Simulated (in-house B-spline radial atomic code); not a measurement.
Method: scalar-relativistic (spin-free one-electron X2C) PBEsol, spin-polarised, spherical fractional occupations, Fermi nucleus, basis-set limit; computed with an in-house B-spline radial code. The occupation of the 5f shell is varied from Fm⁶⁺ ([Rn] 5f8 (high spin)) to Fm⁵⁺ ([Rn] 5f9 (high spin)), with spherical fractional occupations. Wanted, and plotted below: the total energy less the straight line between the end points, and the eigenvalue of 5f↓ (the dashed line is minus the energy to take the whole electron out).

The curve is convex (below the straight line), with the largest deviation among the points computed, −2.32 eV, at 0.5. The end points differ by 76.6 eV, the energy to take the electron out. The eigenvalue, which is the slope of the energy (Janak's theorem), moves from −86.0 eV at 0 to −67.4 eV at 1; for a straight line it would stay constant, and a parabola would sag by an eighth of this change, scaled to a whole electron, 2.32 eV. Convexity is the mark of the delocalisation error, which puts fractional charges too low; for p, d and f shells the spherical spreading of the fraction adds to it.

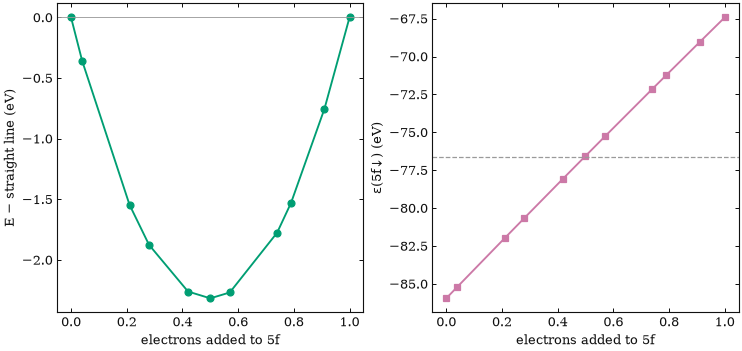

Timing: 11 timed runs behind this needed 0.2 to 0.21 s of wall time each (median 0.21 s), on one thread (processor not recorded).
